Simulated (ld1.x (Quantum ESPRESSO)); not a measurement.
# A TM potential for Ba, from input to tests, part 2 of 2

Task: generate the file, and judge it by its errors in other configurations, its logarithmic derivatives, its ghosts and its cutoff.

ld1.x (Quantum ESPRESSO) 7.5; LDA (PZ), scalar-relativistic. Step numbers count through all parts.

## 3. Transferability test

The input, Ba.test.in:

```
 &input
   title='Ba', zed=56., rel=1, dft='PZ', iswitch=2,
   config='[Xe] 5d0 6s2 6p0'
 /
 &test
   file_pseudo='Ba.UPF', nconf=10,
   configts(1)='5s2 5p6 5d0 6s2 6p0',
   configts(2)='5s2 5p6 5d0 6s1 6p0',
   configts(3)='5s2 5p6 5d0 6s0 6p0',
   configts(4)='5s2 5p6 5d0 6s1.5 6p0',
   configts(5)='5s2 5p6 5d0 6s0 6p2',
   configts(6)='5s2 5p5 5d0 6s2 6p0',
   configts(7)='5s2 5p6 5d1 6s0 6p0',
   configts(8)='5s1 5p6 5d0 6s2 6p0',
   configts(9)='5s2 5p6 5d0 6s1 6p0', lsdts(9)=1,
   configts(10)='5s2 5p6 5d0 6s1.5 6p0', lsdts(10)=1
 /
```

Launch:

```
$ ld1.x < Ba.test.in > Ba.test.out
```

Ba.test.out, the pseudopotential blocks, each with the warnings that came before it:

```text
     Warning: n=1, l=0 expected 0 nodes, found 1
     ---------------------- Testing the pseudopotential ----------------------

     Ba
     scalar relativistic calculation

     atomic number is 56.00   valence charge is 10.00
     dft =PZ   lsd =0 sic =0 latt =0  beta=0.20 tr2=1.0E-14
     mesh =1251 r(mesh) =  99.44933 xmin = -7.00 dx = 0.01250

     n l     nl             e AE (Ry)        e PS (Ry)    De AE-PS (Ry)
     1 0     5S   1( 2.00)       -2.48421       -2.48421       -0.00000
     2 1     5P   1( 6.00)       -1.38199       -1.38200        0.00001
     3 2     5D   1( 0.00)       -0.15712       -0.15711       -0.00000
     2 0     6S   1( 2.00)       -0.24631       -0.27064        0.02433  !
     3 1     6P   1( 0.00)       -0.09414       -0.09448        0.00033

     eps = 6.1E-15  iter = 15

     Etot =  -16258.623962 Ry,   -8129.311981 Ha, -221209.848224 eV
     Etotps =   -52.036483 Ry,     -26.018242 Ha,    -707.992422 eV

     Ekin =      11.945896 Ry,       5.972948 Ha,     162.532190 eV
     Encl =    -103.534032 Ry,     -51.767016 Ha,   -1408.652270 eV
     Ehrt =      40.373362 Ry,      20.186681 Ha,     549.307574 eV
     Ecxc =      -6.984424 Ry,      -3.492212 Ha,     -95.027931 eV
     Epseu=       6.162715 Ry,       3.081358 Ha,      83.848015 eV

     ---------------------- End of pseudopotential test ----------------------

     ---------------------- Testing the pseudopotential ----------------------

     Ba
     scalar relativistic calculation

     atomic number is 56.00   valence charge is 10.00
     dft =PZ   lsd =0 sic =0 latt =0  beta=0.20 tr2=1.0E-14
     mesh =1251 r(mesh) =  99.44933 xmin = -7.00 dx = 0.01250

     n l     nl             e AE (Ry)        e PS (Ry)    De AE-PS (Ry)
     1 0     5S   1( 2.00)       -2.90622       -2.93303        0.02681  !
     2 1     5P   1( 6.00)       -1.80023       -1.82360        0.02337  !
     3 2     5D   1( 0.00)       -0.53371       -0.54917        0.01546  !
     2 0     6S   1( 1.00)       -0.57513       -0.62203        0.04690  !
     3 1     6P   1( 0.00)       -0.37643       -0.38265        0.00622  !

     eps = 7.3E-15  iter = 10

     Etot =  -16258.216570 Ry,   -8129.108285 Ha, -221204.305376 eV
     Etotps =   -51.594369 Ry,     -25.797184 Ha,    -701.977151 eV
     dEtot_ae =       0.407392 Ry
     dEtot_ps =       0.442114 Ry,   Delta E=      -0.034722 Ry

     Ekin =      11.775031 Ry,       5.887515 Ha,     160.207453 eV
     Encl =     -98.915505 Ry,     -49.457752 Ha,   -1345.814004 eV
     Ehrt =      36.213362 Ry,      18.106681 Ha,     492.707889 eV
     Ecxc =      -6.685377 Ry,      -3.342689 Ha,     -90.959193 eV
     Epseu=       6.018121 Ry,       3.009060 Ha,      81.880704 eV

     ---------------------- End of pseudopotential test ----------------------

     ---------------------- Testing the pseudopotential ----------------------

     Ba
     scalar relativistic calculation

     atomic number is 56.00   valence charge is 10.00
     dft =PZ   lsd =0 sic =0 latt =0  beta=0.20 tr2=1.0E-14
     mesh =1251 r(mesh) =  99.44933 xmin = -7.00 dx = 0.01250

     n l     nl             e AE (Ry)        e PS (Ry)    De AE-PS (Ry)
     1 0     5S   1( 2.00)       -3.39729       -3.47360        0.07631  !
     2 1     5P   1( 6.00)       -2.28386       -2.34825        0.06439  !
     3 2     5D   1( 0.00)       -0.95745       -1.00180        0.04435  !
     2 0     6S   1( 0.00)       -0.90848       -1.00403        0.09556  !
     3 1     6P   1( 0.00)       -0.65221       -0.67722        0.02501  !

     eps = 4.5E-16  iter =  7

     Etot =  -16257.469048 Ry,   -8128.734524 Ha, -221194.134827 eV
     Etotps =   -50.780536 Ry,     -25.390268 Ha,    -690.904395 eV
     dEtot_ae =       1.154913 Ry
     dEtot_ps =       1.255947 Ry,   Delta E=      -0.101033 Ry

     Ekin =      11.417844 Ry,       5.708922 Ha,     155.347684 eV
     Encl =     -93.211084 Ry,     -46.605542 Ha,   -1268.201402 eV
     Ehrt =      31.693209 Ry,      15.846605 Ha,     431.208080 eV
     Ecxc =      -6.355955 Ry,      -3.177978 Ha,     -86.477178 eV
     Epseu=       5.675449 Ry,       2.837725 Ha,      77.218421 eV

     ---------------------- End of pseudopotential test ----------------------

     ---------------------- Testing the pseudopotential ----------------------

     Ba
     scalar relativistic calculation

     atomic number is 56.00   valence charge is 10.00
     dft =PZ   lsd =0 sic =0 latt =0  beta=0.20 tr2=1.0E-14
     mesh =1251 r(mesh) =  99.44933 xmin = -7.00 dx = 0.01250

     n l     nl             e AE (Ry)        e PS (Ry)    De AE-PS (Ry)
     1 0     5S   1( 2.00)       -2.68532       -2.69696        0.01164  !
     2 1     5P   1( 6.00)       -1.58160       -1.59197        0.01038  !
     3 2     5D   1( 0.00)       -0.33736       -0.34418        0.00682  !
     2 0     6S   1( 1.50)       -0.40577       -0.44000        0.03423  !
     3 1     6P   1( 0.00)       -0.22997       -0.23274        0.00277

     eps = 7.5E-15  iter = 11

     Etot =  -16258.461450 Ry,   -8129.230725 Ha, -221207.637135 eV
     Etotps =   -51.859409 Ry,     -25.929704 Ha,    -705.583202 eV
     dEtot_ae =       0.162512 Ry
     dEtot_ps =       0.177074 Ry,   Delta E=      -0.014562 Ry

     Ekin =      11.880029 Ry,       5.940014 Ha,     161.636025 eV
     Encl =    -101.356365 Ry,     -50.678183 Ha,   -1379.023599 eV
     Ehrt =      38.349038 Ry,      19.174519 Ha,     521.765239 eV
     Ecxc =      -6.840657 Ry,      -3.420328 Ha,     -93.071877 eV
     Epseu=       6.108546 Ry,       3.054273 Ha,      83.111009 eV

     ---------------------- End of pseudopotential test ----------------------

     ---------------------- Testing the pseudopotential ----------------------

     Ba
     scalar relativistic calculation

     atomic number is 56.00   valence charge is 10.00
     dft =PZ   lsd =0 sic =0 latt =0  beta=0.20 tr2=1.0E-14
     mesh =1251 r(mesh) =  99.44933 xmin = -7.00 dx = 0.01250

     n l     nl             e AE (Ry)        e PS (Ry)    De AE-PS (Ry)
     1 0     5S   1( 2.00)       -2.64763       -2.70812        0.06049  !
     2 1     5P   1( 6.00)       -1.54053       -1.59005        0.04953  !
     3 2     5D   1( 0.00)       -0.27466       -0.30349        0.02883  !
     2 0     6S   1( 0.00)       -0.32942       -0.38302        0.05360  !
     3 1     6P   1( 2.00)       -0.16019       -0.17360        0.01341  !

     eps = 7.4E-15  iter = 10

     Etot =  -16258.302982 Ry,   -8129.151491 Ha, -221205.481079 eV
     Etotps =   -51.653080 Ry,     -25.826540 Ha,    -702.775950 eV
     dEtot_ae =       0.320979 Ry
     dEtot_ps =       0.383404 Ry,   Delta E=      -0.062424 Ry

     Ekin =      11.984676 Ry,       5.992338 Ha,     163.059818 eV
     Encl =    -100.976142 Ry,     -50.488071 Ha,   -1373.850403 eV
     Ehrt =      38.433022 Ry,      19.216511 Ha,     522.907907 eV
     Ecxc =      -6.803080 Ry,      -3.401540 Ha,     -92.560614 eV
     Epseu=       5.708444 Ry,       2.854222 Ha,      77.667342 eV

     ---------------------- End of pseudopotential test ----------------------

     ---------------------- Testing the pseudopotential ----------------------

     Ba
     scalar relativistic calculation

     atomic number is 56.00   valence charge is 10.00
     dft =PZ   lsd =0 sic =0 latt =0  beta=0.20 tr2=1.0E-14
     mesh =1251 r(mesh) =  99.44933 xmin = -7.00 dx = 0.01250

     n l     nl             e AE (Ry)        e PS (Ry)    De AE-PS (Ry)
     1 0     5S   1( 2.00)       -3.21290       -3.17244       -0.04046  !
     2 1     5P   1( 5.00)       -2.07294       -2.04049       -0.03246  !
     3 2     5D   1( 0.00)       -0.70555       -0.69006       -0.01549  !
     2 0     6S   1( 2.00)       -0.67336       -0.71890        0.04554  !
     3 1     6P   1( 0.00)       -0.44377       -0.43807       -0.00570  !

     eps = 1.8E-15  iter = 14

     Etot =  -16256.904958 Ry,   -8128.452479 Ha, -221186.459990 eV
     Etotps =   -50.331520 Ry,     -25.165760 Ha,    -684.795216 eV
     dEtot_ae =       1.719004 Ry
     dEtot_ps =       1.704963 Ry,   Delta E=       0.014040 Ry

     Ekin =      11.441537 Ry,       5.720768 Ha,     155.670040 eV
     Encl =     -96.259435 Ry,     -48.129717 Ha,   -1309.676327 eV
     Ehrt =      34.277159 Ry,      17.138579 Ha,     466.364505 eV
     Ecxc =      -6.308067 Ry,      -3.154033 Ha,     -85.825623 eV
     Epseu=       6.517286 Ry,       3.258643 Ha,      88.672189 eV

     ---------------------- End of pseudopotential test ----------------------

     ---------------------- Testing the pseudopotential ----------------------

     Ba
     scalar relativistic calculation

     atomic number is 56.00   valence charge is 10.00
     dft =PZ   lsd =0 sic =0 latt =0  beta=0.20 tr2=1.0E-14
     mesh =1251 r(mesh) =  99.44933 xmin = -7.00 dx = 0.01250

     n l     nl             e AE (Ry)        e PS (Ry)    De AE-PS (Ry)
     1 0     5S   1( 2.00)       -2.77499       -2.84115        0.06617  !
     2 1     5P   1( 6.00)       -1.67817       -1.73210        0.05393  !
     3 2     5D   1( 1.00)       -0.44756       -0.47985        0.03229  !
     2 0     6S   1( 0.00)       -0.51163       -0.56844        0.05681  !
     3 1     6P   1( 0.00)       -0.32421       -0.34026        0.01606  !

     eps = 4.4E-15  iter = 13

     Etot =  -16258.163060 Ry,   -8129.081530 Ha, -221203.577341 eV
     Etotps =   -51.513114 Ry,     -25.756557 Ha,    -700.871618 eV
     dEtot_ae =       0.460901 Ry
     dEtot_ps =       0.523369 Ry,   Delta E=      -0.062468 Ry

     Ekin =      12.304314 Ry,       6.152157 Ha,     167.408714 eV
     Encl =     -99.685252 Ry,     -49.842626 Ha,   -1356.286952 eV
     Ehrt =      37.058123 Ry,      18.529061 Ha,     504.201446 eV
     Ecxc =      -6.850629 Ry,      -3.425315 Ha,     -93.207559 eV
     Epseu=       5.660331 Ry,       2.830166 Ha,      77.012732 eV

     ---------------------- End of pseudopotential test ----------------------

     ---------------------- Testing the pseudopotential ----------------------

     Ba
     scalar relativistic calculation

     atomic number is 56.00   valence charge is 10.00
     dft =PZ   lsd =0 sic =0 latt =0  beta=0.20 tr2=1.0E-14
     mesh =1251 r(mesh) =  99.44933 xmin = -7.00 dx = 0.01250

     n l     nl             e AE (Ry)        e PS (Ry)    De AE-PS (Ry)
     1 0     5S   1( 1.00)       -3.26125       -3.22038       -0.04087  !
     2 1     5P   1( 6.00)       -2.11123       -2.06902       -0.04221  !
     3 2     5D   1( 0.00)       -0.72255       -0.69728       -0.02527  !
     2 0     6S   1( 2.00)       -0.67834       -0.72937        0.05103  !
     3 1     6P   1( 0.00)       -0.44615       -0.43661       -0.00954  !

     eps = 4.3E-16  iter = 21

     Etot =  -16255.759946 Ry,   -8127.879973 Ha, -221170.881304 eV
     Etotps =   -49.189895 Ry,     -24.594947 Ha,    -669.262611 eV
     dEtot_ae =       2.864016 Ry
     dEtot_ps =       2.846589 Ry,   Delta E=       0.017427 Ry

     Ekin =      12.483964 Ry,       6.241982 Ha,     169.852978 eV
     Encl =     -95.305115 Ry,     -47.652558 Ha,   -1296.692151 eV
     Ehrt =      34.016508 Ry,      17.008254 Ha,     462.818168 eV
     Ecxc =      -6.274328 Ry,      -3.137164 Ha,     -85.366579 eV
     Epseu=       5.889077 Ry,       2.944538 Ha,      80.124973 eV

     ---------------------- End of pseudopotential test ----------------------

     ---------------------- Testing the pseudopotential ----------------------

     Ba
     scalar relativistic calculation

     atomic number is 56.00   valence charge is 10.00
     dft =PZ   lsd =1 sic =0 latt =0  beta=0.20 tr2=1.0E-14
     mesh =1251 r(mesh) =  99.44933 xmin = -7.00 dx = 0.01250

     n l     nl             e AE (Ry)        e PS (Ry)    De AE-PS (Ry)
     1 0     5S   1( 1.00)       -2.90652       -2.93772        0.03120  !
     2 1     5P   1( 3.00)       -1.80206       -1.82590        0.02384  !
     3 2     5D   1( 0.00)       -0.54475       -0.56012        0.01536  !
     2 0     6S   1( 1.00)       -0.59228       -0.64032        0.04805  !
     3 1     6P   1( 0.00)       -0.39065       -0.39588        0.00522  !
     1 0     5S   2( 1.00)       -2.90200       -2.92179        0.01978  !
     2 1     5P   2( 3.00)       -1.79434       -1.81541        0.02107  !
     3 2     5D   2( 0.00)       -0.51445       -0.52927        0.01482  !
     2 0     6S   2( 0.00)       -0.54344       -0.59007        0.04662  !
     3 1     6P   2( 0.00)       -0.34643       -0.35454        0.00811  !

     eps = 4.0E-16  iter = 12

     Etot =  -16258.227367 Ry,   -8129.113683 Ha, -221204.452278 eV
     Etotps =   -51.605856 Ry,     -25.802928 Ha,    -702.133444 eV
     dEtot_ae =       0.396595 Ry
     dEtot_ps =       0.430627 Ry,   Delta E=      -0.034032 Ry

     Ekin =      11.786330 Ry,       5.893165 Ha,     160.361182 eV
     Encl =     -98.951918 Ry,     -49.475959 Ha,   -1346.309426 eV
     Ehrt =      36.237357 Ry,      18.118678 Ha,     493.034358 eV
     Ecxc =      -6.700433 Ry,      -3.350217 Ha,     -91.164040 eV
     Epseu=       6.022808 Ry,       3.011404 Ha,      81.944482 eV

     ---------------------- End of pseudopotential test ----------------------

     ---------------------- Testing the pseudopotential ----------------------

     Ba
     scalar relativistic calculation

     atomic number is 56.00   valence charge is 10.00
     dft =PZ   lsd =1 sic =0 latt =0  beta=0.20 tr2=1.0E-14
     mesh =1251 r(mesh) =  99.44933 xmin = -7.00 dx = 0.01250

     n l     nl             e AE (Ry)        e PS (Ry)    De AE-PS (Ry)
     1 0     5S   1( 1.00)       -2.68584       -2.69958        0.01374  !
     2 1     5P   1( 3.00)       -1.58276       -1.59355        0.01079  !
     3 2     5D   1( 0.00)       -0.34264       -0.34960        0.00695  !
     2 0     6S   1( 1.00)       -0.41334       -0.44816        0.03481  !
     3 1     6P   1( 0.00)       -0.23589       -0.23837        0.00247
     1 0     5S   2( 1.00)       -2.68386       -2.69290        0.00904  !
     2 1     5P   2( 3.00)       -1.57949       -1.58909        0.00960  !
     3 2     5D   2( 0.00)       -0.33084       -0.33733        0.00648  !
     2 0     6S   2( 0.50)       -0.39667       -0.43017        0.03350  !
     3 1     6P   2( 0.00)       -0.22271       -0.22573        0.00302

     eps = 6.5E-16  iter = 14

     Etot =  -16258.463520 Ry,   -8129.231760 Ha, -221207.665302 eV
     Etotps =   -51.861645 Ry,     -25.930822 Ha,    -705.613626 eV
     dEtot_ae =       0.160442 Ry
     dEtot_ps =       0.174838 Ry,   Delta E=      -0.014396 Ry

     Ekin =      11.882072 Ry,       5.941036 Ha,     161.663820 eV
     Encl =    -101.364363 Ry,     -50.682182 Ha,   -1379.132421 eV
     Ehrt =      38.354681 Ry,      19.177340 Ha,     521.842017 eV
     Ecxc =      -6.843654 Ry,      -3.421827 Ha,     -93.112652 eV
     Epseu=       6.109620 Ry,       3.054810 Ha,      83.125611 eV

     ---------------------- End of pseudopotential test ----------------------
```

The tests as a table, with energies relative to 5s2 5p6 5d0 6s2 6p0. Spin-polarised rows fill open shells by Hund's rule and count from the unpolarised reference.

```csv
valence configuration,charge,ΔE all-electron (eV),error AE − PS (meV)
5s2 5p6 5d0 6s1 6p0,+1,5.543,-472
5s2 5p6 5d0 6s0 6p0,+2,15.713,-1375
5s2 5p6 5d0 6s1.5 6p0,+0.5,2.211,-198
5s2 5p6 5d0 6s0 6p2,0,4.367,-849
5s2 5p5 5d0 6s2 6p0,+1,23.388,+191
5s2 5p6 5d1 6s0 6p0,+1,6.271,-850
5s1 5p6 5d0 6s2 6p0,+1,38.967,+237
5s2 5p6 5d0 6s1 6p0 (spin-polarised),+1,5.396,-463
5s2 5p6 5d0 6s1.5 6p0 (spin-polarised),+0.5,2.183,-196
```

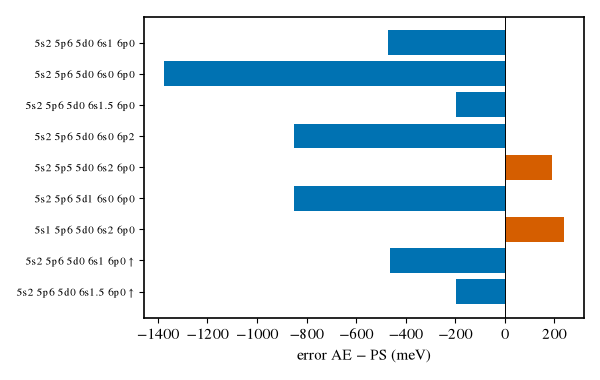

Error of the potential in each test configuration; ↑ marks spin-polarised tests.

## 4. Does it scatter like the atom?

Taken from the files of the generation run. The phase is arctan(r·u′/u) with u = r·R, unwrapped, with energies in Ry. A pole is an energy at which the radial function vanishes at the test radius. The pseudo phase is shifted by a multiple of π to meet the all-electron one at the reference energy. Levels narrower than the energy grid can be missing from the poles. The last column is the largest difference on the grid between −1 and +1 Ry.

```tsv
channel	radius (bohr)	reference (Ry)	poles AE	poles PS	window around the reference with phases within 0.05 rad (Ry)	largest difference near zero (rad)
s	2.91	-2.48	-2.30, 3.81	-2.30, 1.44	below -0.5	1.203
p	2.91	-1.38	-0.97	-0.97, 4.72	below 1.4	0.010
d	2.91	-0.16	1.09	1.06	below 2.5	0.004
```

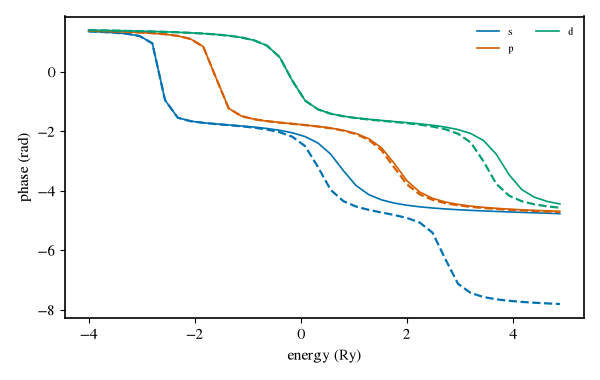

Phases by channel: all-electron solid, pseudo dashed.

## 5. Cutoff and ghost test in a Bessel basis

This step uses the generator's waves and projectors in a separate script. Basis: spherical Bessel functions vanishing at 20 bohr, q² up to the cutoff; potential fixed at the reference.

All-electron valence levels (Ry): 5s -2.4842, 6s -0.2463, 5p -1.3820, 6p -0.0941, 5d -0.1571. The lowest levels of each channel (Ry) by cutoff; the last column sums, over occupied levels, occupation times the distance from the level at 400 Ry. A positive value at high cutoff is not a bound level.

```csv
cutoff (Ry),s #1,s #2,p #1,p #2,d #1,f #1,Σ f·Δε (mRy)
8,-2.4666,-0.2675,-1.3328,-0.0911,-0.1528,0.0847,336.8
12,-2.4815,-0.2677,-1.3403,-0.0915,-0.1570,0.0847,261.5
18,-2.4830,-0.2691,-1.3690,-0.0934,-0.1571,0.0847,83.8
25,-2.4839,-0.2703,-1.3800,-0.0942,-0.1571,0.0847,13.2
30,-2.4842,-0.2706,-1.3805,-0.0943,-0.1571,0.0847,9.4
35,-2.4842,-0.2706,-1.3806,-0.0943,-0.1571,0.0847,8.4
45,-2.4842,-0.2706,-1.3816,-0.0944,-0.1571,0.0847,2.6
55,-2.4842,-0.2706,-1.3819,-0.0944,-0.1571,0.0847,0.5
70,-2.4842,-0.2706,-1.3820,-0.0944,-0.1571,0.0847,0.2
400,-2.4842,-0.2706,-1.3820,-0.0944,-0.1571,0.0847,0.0
```

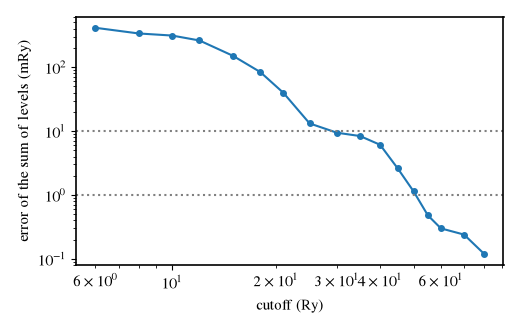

Occupation-weighted error of the valence levels against the cutoff; the dotted lines mark 10 and 1 mRy.

The sum stays within 10 mRy from 30 Ry and within 1 mRy from 55 Ry. The sum leaves out empty levels, which can need more. Ghost test: no level below the all-electron spectrum of its channel (s, p, d, f tested).

## 6. What came out

This closing draws on all 2 parts.

| quantity | value |
| --- | --- |
| cutoffs for 10 and 1 mRy, occupied levels | 30 Ry and 55 Ry |
| bound ghosts | none found |
| largest miss of a reference level | 331 meV (6s) |
| largest test error (AE − PS), unpolarised tests | -1375 meV, for 5s2 5p6 5d0 6s0 6p0 |
| largest phase difference near zero energy, channels read | 1.203 rad |

**Reading.** Already in the reference configuration the 6s level is off by 331 meV; it has no partial wave or projector of its own. By total energies transferability is poor: the largest error is 1375 meV on 15.7 eV, for 5s2 5p6 5d0 6s0 6p0. It counts as soft on the atom at that tolerance, with 30 Ry needed at the looser tolerance. The slowest occupied level is 5p: taken alone it needs 45 Ry to come within 1 mRy, against 21 Ry for 6s. No bound ghost shows below the valence levels. Of the channels read, s scatters worst near zero energy, by up to 1.20 rad. In the s channel the atom's pole at 3.81 Ry sits lower, at 1.44 Ry, in the pseudo curve. These are tests on the free atom; a crystal test is still owed.

The run behind this took 1.7 s of wall time on one thread (processor not recorded).
